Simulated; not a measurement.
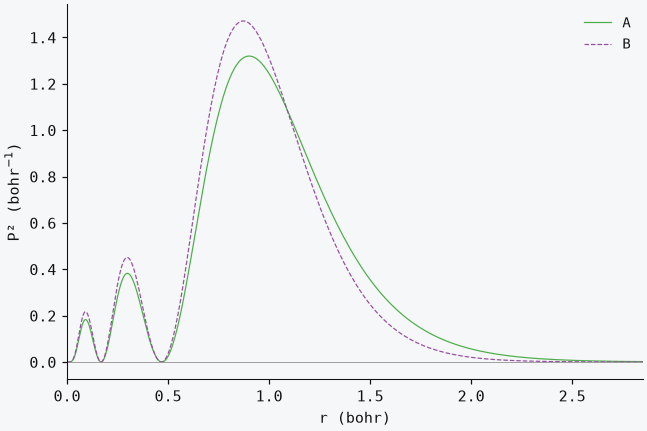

Two charge states of francium were computed: Fr²⁺ in [Xe] 4f14 5d9 6s2 6p6 (high spin); Fr¹²⁺ in [Kr] 4d10 4f14 5s1 5p6 5d8 (high spin). Theory: scalar-relativistic Kohn-Sham, PBE, spin-polarised, spherical densities, finite nucleus (computed with the in-house radial solver).

The plot shows P² of the 5d up orbital in both runs (large components where relativistic).

Which curve belongs to which run?

Answer. A is Fr²⁺ in [Xe] 4f14 5d9 6s2 6p6 (high spin) (⟨r⟩ = 1.02 bohr, eigenvalue −79.4 eV); B is Fr¹²⁺ in [Kr] 4d10 4f14 5s1 5p6 5d8 (high spin) (⟨r⟩ = 0.944 bohr, eigenvalue −241.7 eV). Fewer electrons screen less, so the orbital shrinks.

Of two timed runs behind this, the shorter needed 0.37 s of wall time and the longer 0.41 s, on one thread (processor not recorded).
